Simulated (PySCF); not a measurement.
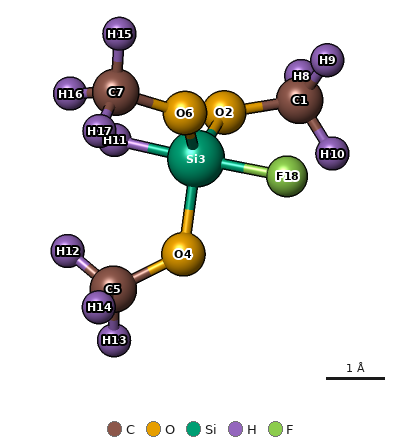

The input geometry (ball-and-stick view, seen at a tilt; atoms are numbered from 1 in the order of the input). Bond lengths as drawn: C–H 1.09 to 1.10 Å, C–O 1.37 to 1.38 Å, F–Si 1.69 Å, H–Si 1.55 Å and O–Si 1.68 to 1.69 Å.

**Geometry relaxation, with input and output: C3H10FO3Si (charge −1)**

C3H10FO3Si, charge −1, computed with PBE0-D3(BJ)/ma-def2-SVP geometry optimisation, gas phase (PySCF 2.14.0).

The program's output:
```
step   0  E = -734.51431303  max force = 0.015539
step   1  E = -734.52101192  max force = 0.004647
step   2  E = -734.52160477  max force = 0.001621
step   3  E = -734.52182555  max force = 0.001253
step   4  E = -734.52193989  max force = 0.001234
step   5  E = -734.52197026  max force = 0.000331
step   6  E = -734.52199669  max force = 0.000457
step   7  E = -734.52204042  max force = 0.000782
step   8  E = -734.52205605  max force = 0.000441
step   9  E = -734.52205924  max force = 0.000300
optimisation converged
```

Trajectory as extended XYZ (Å, eV, eV/Å), 10 frames, from step=0 to step=9:
```
18
Properties=species:S:1:pos:R:3:forces:R:3 step=0 energy=-19987.15251
C     2.6354   -1.2151    0.6165    0.0103  -0.0077  -0.1277
O     1.5945   -0.8235   -0.2013    0.7421  -0.3928  -0.2574
Si    0.1884   -0.0889    0.3461   -0.2506   0.0519  -0.2678
O    -1.1440   -1.0158    0.8068   -0.5812  -0.4620   0.2353
C    -2.2945   -1.1245    0.0721    0.1189  -0.0210   0.0738
O     0.0758    1.5810    0.5514   -0.0153   0.7991   0.0679
C    -0.5556    2.4297   -0.3195    0.1315  -0.0244   0.1426
H     3.3558   -1.7862    0.0164    0.2791  -0.1587  -0.1076
H     3.1449   -0.3460    1.0500    0.2991   0.1559   0.2231
H     2.2827   -1.8401    1.4418    0.0577  -0.2398   0.3434
H    -0.1857   -0.0613   -1.1593   -0.4490   0.2223   0.0442
H    -2.1277   -0.8805   -0.9867   -0.0233   0.0458  -0.3974
H    -2.6823   -2.1494    0.1361   -0.2376  -0.2950  -0.0400
H    -3.0684   -0.4404    0.4544   -0.3347   0.1258   0.0477
H     0.0580    3.3276   -0.4762    0.0701   0.3380  -0.1175
H    -0.7331    1.9561   -1.2932   -0.0865  -0.1083  -0.4342
H    -1.5303    2.7440    0.0838   -0.2976   0.2151   0.0370
F     0.6692   -0.1460    1.9705    0.5671  -0.2442   0.5348
18
Properties=species:S:1:pos:R:3:forces:R:3 step=1 energy=-19987.33479
C     2.6872   -1.2339    0.6360   -0.0223   0.0050   0.0116
O     1.6206   -0.8317   -0.1574   -0.2389   0.1095  -0.0239
Si    0.1518   -0.0732    0.3895    0.0628  -0.0032   0.1126
O    -1.2419   -1.0134    0.8471    0.1990   0.0907   0.0600
C    -2.3522   -1.1981    0.0556   -0.0424   0.0242  -0.0322
O     0.0463    1.6566    0.5697    0.0697  -0.2160   0.1000
C    -0.5164    2.5085   -0.3530   -0.0457   0.0036  -0.0430
H     3.4094   -1.7923    0.0056   -0.0260   0.0245   0.0209
H     3.2311   -0.3803    1.0918   -0.0430  -0.0285  -0.0349
H     2.3812   -1.8924    1.4727    0.0045   0.0281  -0.0595
H    -0.3227    0.0021   -1.0654    0.0487  -0.0325  -0.1332
H    -2.1639   -0.9626   -1.0155    0.0181   0.0029   0.0505
H    -2.7042   -2.2496    0.1098    0.0365   0.0212  -0.0056
H    -3.2020   -0.5587    0.3867    0.0447  -0.0353  -0.0366
H     0.1290    3.3969   -0.5174    0.0021  -0.0377   0.0047
H    -0.6790    2.0260   -1.3426    0.0131   0.0002   0.0550
H    -1.5043    2.8887   -0.0074    0.0502  -0.0173  -0.0326
F     0.6975   -0.1730    2.0023   -0.1309   0.0607  -0.0138
18
Properties=species:S:1:pos:R:3:forces:R:3 step=2 energy=-19987.35093
C     2.6511   -1.2196    0.6124   -0.0162   0.0043   0.0044
O     1.5761   -0.8137   -0.1674   -0.0471   0.0215   0.0300
Si    0.1279   -0.0617    0.4059   -0.0173   0.0077  -0.0431
O    -1.2493   -1.0079    0.8669    0.0062   0.0128  -0.0117
C    -2.3403   -1.2342    0.0566   -0.0041   0.0093   0.0014
O     0.0478    1.6587    0.5980   -0.0052  -0.0192   0.0009
C    -0.4747    2.5227   -0.3397   -0.0062  -0.0108  -0.0010
H     3.3739   -1.7624   -0.0288   -0.0119   0.0105   0.0012
H     3.1880   -0.3681    1.0765   -0.0115  -0.0062  -0.0098
H     2.3534   -1.8918    1.4394    0.0048   0.0034  -0.0209
H    -0.3534    0.0216   -1.0641    0.0390  -0.0091   0.0833
H    -2.1376   -0.9961   -1.0096    0.0096   0.0036   0.0153
H    -2.6567   -2.2961    0.1099    0.0234   0.0000   0.0002
H    -3.2144   -0.6214    0.3685    0.0102  -0.0156  -0.0135
H     0.1992    3.3898   -0.4975    0.0133  -0.0158   0.0055
H    -0.6327    2.0364   -1.3262    0.0045  -0.0017   0.0182
H    -1.4560    2.9316   -0.0141    0.0176  -0.0007  -0.0104
F     0.6677   -0.1676    2.0223   -0.0091   0.0060  -0.0499
18
Properties=species:S:1:pos:R:3:forces:R:3 step=3 energy=-19987.35693
C     2.6129   -1.2045    0.5984   -0.0099   0.0019  -0.0077
O     1.5311   -0.7952   -0.1687    0.0497  -0.0248   0.0044
Si    0.0942   -0.0459    0.4207   -0.0016  -0.0004   0.0266
O    -1.2732   -1.0008    0.8812   -0.0644  -0.0183  -0.0260
C    -2.3326   -1.2880    0.0480    0.0146   0.0063   0.0196
O     0.0340    1.6703    0.6278   -0.0215   0.0643  -0.0390
C    -0.4222    2.5514   -0.3286    0.0065  -0.0148   0.0243
H     3.3392   -1.7252   -0.0562    0.0024  -0.0006  -0.0048
H     3.1403   -0.3567    1.0776    0.0065   0.0069   0.0090
H     2.3253   -1.8975    1.4108    0.0021  -0.0114   0.0060
H    -0.3875    0.0488   -1.0403   -0.0355   0.0152  -0.0076
H    -2.1181   -1.0404   -1.0127    0.0033   0.0037  -0.0110
H    -2.5905   -2.3653    0.0974    0.0076  -0.0116  -0.0043
H    -3.2442   -0.7229    0.3384   -0.0097  -0.0061  -0.0005
H     0.2983    3.3815   -0.4769    0.0138  -0.0002  -0.0019
H    -0.5806    2.0637   -1.3132   -0.0020  -0.0039  -0.0106
H    -1.3886    3.0107   -0.0298   -0.0010   0.0098  -0.0004
F     0.6349   -0.1628    2.0333    0.0391  -0.0160   0.0240
18
Properties=species:S:1:pos:R:3:forces:R:3 step=4 energy=-19987.36005
C     2.5727   -1.1946    0.5913    0.0072  -0.0043  -0.0018
O     1.4875   -0.7789   -0.1664    0.0472  -0.0248  -0.0057
Si    0.0586   -0.0279    0.4372   -0.0262   0.0074  -0.0266
O    -1.3067   -0.9876    0.8934   -0.0634  -0.0215  -0.0069
C    -2.3274   -1.3427    0.0388    0.0118   0.0016   0.0138
O     0.0213    1.6880    0.6507   -0.0002   0.0544  -0.0164
C    -0.3622    2.5842   -0.3229    0.0065  -0.0044   0.0109
H     3.3060   -1.6888   -0.0759    0.0054  -0.0039  -0.0035
H     3.0892   -0.3539    1.0941    0.0045   0.0049   0.0098
H     2.2933   -1.9136    1.3841   -0.0013  -0.0086   0.0067
H    -0.4374    0.0824   -1.0208   -0.0121   0.0076   0.0178
H    -2.1094   -1.0741   -1.0161   -0.0003   0.0060  -0.0125
H    -2.5103   -2.4360    0.0767    0.0016  -0.0071  -0.0068
H    -3.2812   -0.8443    0.3143   -0.0058  -0.0029   0.0065
H     0.4111    3.3665   -0.4666    0.0064   0.0010  -0.0048
H    -0.5316    2.0953   -1.3050   -0.0060  -0.0032  -0.0112
H    -1.3035    3.1052   -0.0472   -0.0019   0.0080   0.0047
F     0.6022   -0.1573    2.0472    0.0267  -0.0101   0.0260
18
Properties=species:S:1:pos:R:3:forces:R:3 step=5 energy=-19987.36087
C     2.5290   -1.2021    0.5975    0.0066  -0.0035  -0.0005
O     1.4477   -0.7742   -0.1588    0.0049  -0.0130   0.0006
Si    0.0254   -0.0099    0.4486    0.0080   0.0002   0.0029
O    -1.3499   -0.9616    0.9012   -0.0170  -0.0093   0.0030
C    -2.3315   -1.3762    0.0285    0.0052  -0.0017   0.0021
O     0.0265    1.7084    0.6611    0.0032   0.0031   0.0085
C    -0.2907    2.6136   -0.3272    0.0053   0.0015  -0.0064
H     3.2735   -1.6694   -0.0769    0.0036  -0.0037   0.0004
H     3.0323   -0.3728    1.1316    0.0006   0.0009   0.0061
H     2.2488   -1.9486    1.3649   -0.0023  -0.0027   0.0027
H    -0.4774    0.1117   -1.0038   -0.0070   0.0075  -0.0107
H    -2.1247   -1.0698   -1.0186   -0.0009   0.0092  -0.0065
H    -2.4307   -2.4816    0.0395   -0.0022   0.0018  -0.0087
H    -3.3228   -0.9588    0.3054    0.0020   0.0016   0.0084
H     0.5355    3.3385   -0.4803   -0.0004   0.0019  -0.0071
H    -0.4896    2.1228   -1.3032   -0.0068  -0.0010  -0.0039
H    -1.1945    3.2024   -0.0630   -0.0001   0.0050   0.0066
F     0.5655   -0.1499    2.0596   -0.0026   0.0022   0.0026
18
Properties=species:S:1:pos:R:3:forces:R:3 step=6 energy=-19987.36159
C     2.5083   -1.2252    0.6132    0.0065  -0.0018   0.0014
O     1.4349   -0.7871   -0.1487   -0.0153   0.0028   0.0029
Si    0.0184   -0.0053    0.4523    0.0082  -0.0003  -0.0080
O    -1.3677   -0.9477    0.8969    0.0235   0.0131   0.0127
C    -2.3390   -1.3649    0.0146   -0.0029  -0.0130  -0.0128
O     0.0386    1.7147    0.6619    0.0056  -0.0200   0.0142
C    -0.2572    2.6216   -0.3315    0.0037   0.0065  -0.0110
H     3.2602   -1.6829   -0.0597    0.0003  -0.0026   0.0030
H     3.0053   -0.4037    1.1652   -0.0024  -0.0039   0.0008
H     2.2203   -1.9832    1.3667   -0.0031   0.0009  -0.0016
H    -0.4815    0.1246   -1.0008    0.0071  -0.0009  -0.0068
H    -2.1450   -1.0204   -1.0235   -0.0024   0.0069   0.0042
H    -2.4054   -2.4730   -0.0107   -0.0053   0.0058  -0.0066
H    -3.3407   -0.9865    0.3087    0.0033   0.0035   0.0075
H     0.5938    3.3128   -0.5054   -0.0031   0.0006  -0.0048
H    -0.4890    2.1292   -1.2997   -0.0047   0.0003   0.0037
H    -1.1334    3.2474   -0.0595    0.0026   0.0001   0.0050
F     0.5510   -0.1477    2.0655   -0.0215   0.0019  -0.0037
18
Properties=species:S:1:pos:R:3:forces:R:3 step=7 energy=-19987.36278
C     2.4783   -1.2821    0.6479    0.0008   0.0022   0.0027
O     1.4269   -0.8181   -0.1295   -0.0280   0.0178   0.0028
Si    0.0201   -0.0035    0.4519    0.0093  -0.0003  -0.0001
O    -1.3883   -0.9221    0.8791    0.0391   0.0185   0.0113
C    -2.3577   -1.3164   -0.0159   -0.0052   0.0008  -0.0135
O     0.0731    1.7177    0.6587    0.0082  -0.0402   0.0157
C    -0.2082    2.6276   -0.3362   -0.0019   0.0062  -0.0121
H     3.2409   -1.7348   -0.0165   -0.0046  -0.0004   0.0039
H     2.9701   -0.4773    1.2283   -0.0041  -0.0079  -0.0050
H     2.1653   -2.0525    1.3791   -0.0038   0.0038  -0.0051
H    -0.4637    0.1393   -1.0053    0.0160  -0.0085  -0.0069
H    -2.1894   -0.9005   -1.0324   -0.0049  -0.0040   0.0091
H    -2.3910   -2.4222   -0.1144   -0.0034   0.0041   0.0007
H    -3.3647   -0.9895    0.3179    0.0049   0.0024  -0.0011
H     0.6720    3.2678   -0.5559   -0.0033  -0.0016   0.0016
H    -0.5053    2.1366   -1.2875    0.0017   0.0054   0.0090
H    -1.0358    3.3051   -0.0375    0.0035  -0.0048   0.0002
F     0.5295   -0.1525    2.0721   -0.0242   0.0065  -0.0132
18
Properties=species:S:1:pos:R:3:forces:R:3 step=8 energy=-19987.36321
C     2.4670   -1.3138    0.6603   -0.0013   0.0027   0.0019
O     1.4287   -0.8329   -0.1244   -0.0148   0.0082  -0.0009
Si    0.0272   -0.0051    0.4485    0.0028   0.0023  -0.0014
O    -1.3910   -0.9105    0.8687    0.0227   0.0123   0.0028
C    -2.3669   -1.2842   -0.0283   -0.0063   0.0000  -0.0044
O     0.0926    1.7147    0.6568    0.0063  -0.0190   0.0054
C    -0.1919    2.6281   -0.3342   -0.0041   0.0018  -0.0031
H     3.2296   -1.7738    0.0010   -0.0041  -0.0008   0.0016
H     2.9637   -0.5180    1.2486   -0.0019  -0.0057  -0.0030
H     2.1371   -2.0830    1.3852   -0.0027   0.0015  -0.0030
H    -0.4461    0.1417   -1.0122    0.0102  -0.0052  -0.0008
H    -2.2024   -0.8511   -1.0380   -0.0007  -0.0038   0.0052
H    -2.4071   -2.3878   -0.1471   -0.0017   0.0034   0.0028
H    -3.3698   -0.9581    0.3180    0.0021   0.0021  -0.0033
H     0.6916    3.2593   -0.5662   -0.0003  -0.0011   0.0033
H    -0.5073    2.1408   -1.2812    0.0030   0.0039   0.0038
H    -1.0079    3.3139   -0.0232    0.0020  -0.0023  -0.0021
F     0.5256   -0.1577    2.0716   -0.0112  -0.0004  -0.0047
18
Properties=species:S:1:pos:R:3:forces:R:3 step=9 energy=-19987.36329
C     2.4412   -1.3735    0.6730   -0.0015   0.0011  -0.0001
O     1.4263   -0.8587   -0.1207    0.0058  -0.0091  -0.0039
Si    0.0377   -0.0060    0.4429   -0.0050   0.0041   0.0010
O    -1.3976   -0.8850    0.8540   -0.0154  -0.0046  -0.0103
C    -2.3839   -1.2278   -0.0445   -0.0001   0.0025   0.0108
O     0.1291    1.7106    0.6562    0.0027   0.0114  -0.0050
C    -0.1558    2.6324   -0.3270   -0.0030  -0.0028   0.0054
H     3.1988   -1.8501    0.0200   -0.0011  -0.0016  -0.0021
H     2.9518   -0.5960    1.2731    0.0022  -0.0008   0.0011
H     2.0807   -2.1381    1.3879   -0.0008  -0.0023   0.0009
H    -0.4195    0.1497   -1.0224   -0.0033   0.0036   0.0055
H    -2.2160   -0.7838   -1.0485    0.0052  -0.0009  -0.0039
H    -2.4460   -2.3285   -0.1792    0.0001  -0.0007   0.0038
H    -3.3786   -0.8878    0.3113   -0.0025   0.0028  -0.0037
H     0.7317    3.2553   -0.5654    0.0033   0.0010   0.0036
H    -0.4867    2.1538   -1.2729    0.0035   0.0000  -0.0038
H    -0.9609    3.3247   -0.0031   -0.0013   0.0026  -0.0028
F     0.5212   -0.1687    2.0695    0.0113  -0.0064   0.0033
```

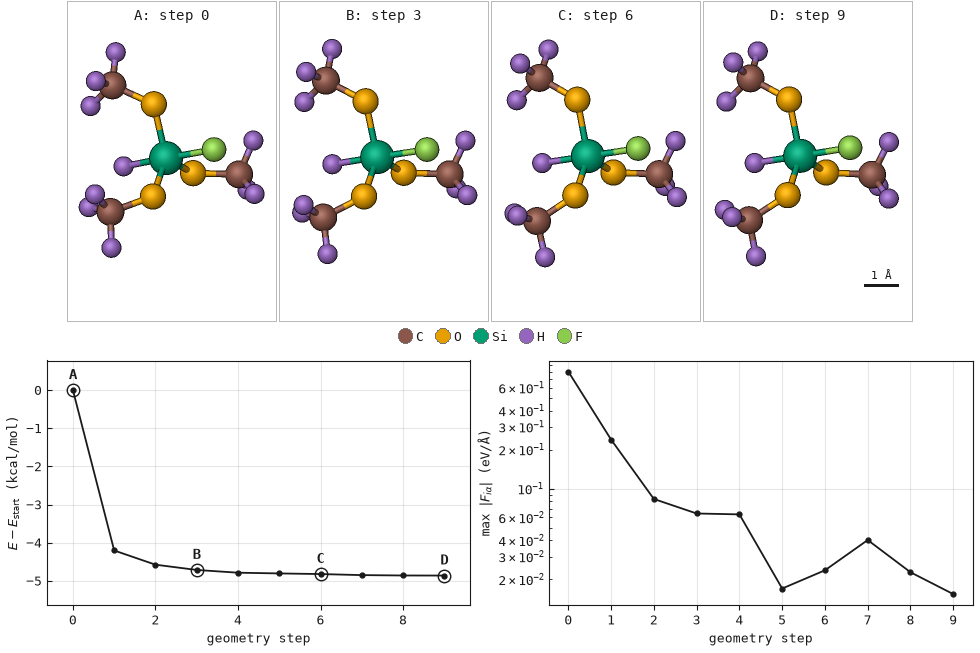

Frames of the relaxation (ball-and-stick view, seen at a tilt) above the curves, on which the letters mark them (steps are counted from 0).

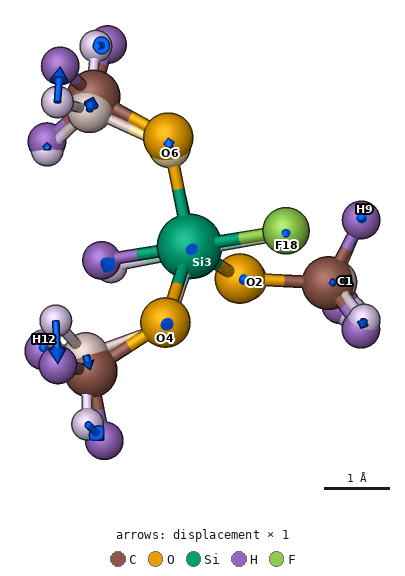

Start (faint) and end (solid) with the displacements as blue arrows, at true length (ball-and-stick view, seen at a tilt). The two geometries are laid on each other by the best rigid fit. The largest move after the best rigid fit is that of H14, 0.70 Å. By element the largest moves are H 0.70 Å, C 0.28 Å, O 0.22 Å, Si 0.19 Å, F 0.10 Å. Distances before and after: O2–Si3 1.678 → 1.724 Å, Si3–O4 1.687 → 1.733 Å, C1–H10 1.094 → 1.107 Å, C1–H8 1.098 → 1.108 Å. Among the angles that change: O2–Si3–H11 83.9° → 88.7°, O4–Si3–O6 117.3° → 121.1°, O4–Si3–H11 94.8° → 91.8°. Over 9 geometry steps the energy falls by 4.86 kcal/mol. Largest force component: 0.8 eV/Å at the start, 0.015 eV/Å at the end. (Atoms are counted from 1 in the order of the input.)

This output came from the following input.

Input:
```
{"job": {"xc": "PBE0", "basis": "ma-def2-SVP", "d3": "d3bj", "grid": 1, "kind": "geom"}, "charge": -1, "multiplicity": 1}
C      2.635405    -1.215074     0.616473
O      1.594514    -0.823544    -0.201305
Si     0.188440    -0.088886     0.346102
O     -1.143974    -1.015787     0.806803
C     -2.294481    -1.124487     0.072075
O      0.075794     1.581027     0.551413
C     -0.555608     2.429666    -0.319514
H      3.355772    -1.786220     0.016394
H      3.144886    -0.345964     1.049956
H      2.282744    -1.840134     1.441803
H     -0.185717    -0.061315    -1.159260
H     -2.127696    -0.880488    -0.986645
H     -2.682322    -2.149413     0.136083
H     -3.068441    -0.440442     0.454412
H      0.057962     3.327623    -0.476235
H     -0.733089     1.956121    -1.293227
H     -1.530282     2.744025     0.083827
F      0.669177    -0.145985     1.970445
```

The first line tells a small driver script what to run in PySCF; the rest is the geometry in Å.

Launched with:
```bash
OMP_NUM_THREADS=1 python <driver script> task.json out
```

Summary:

- outcome: converged
- total energy: −734.522059 hartree
- point group: Cs
- hardware: 1 CPU thread, shared host
- wall time: 2.7 min
- peak memory: 0.83 GiB

Hardware used: one thread of Arm Neoverse V2. The machine was shared with other jobs.
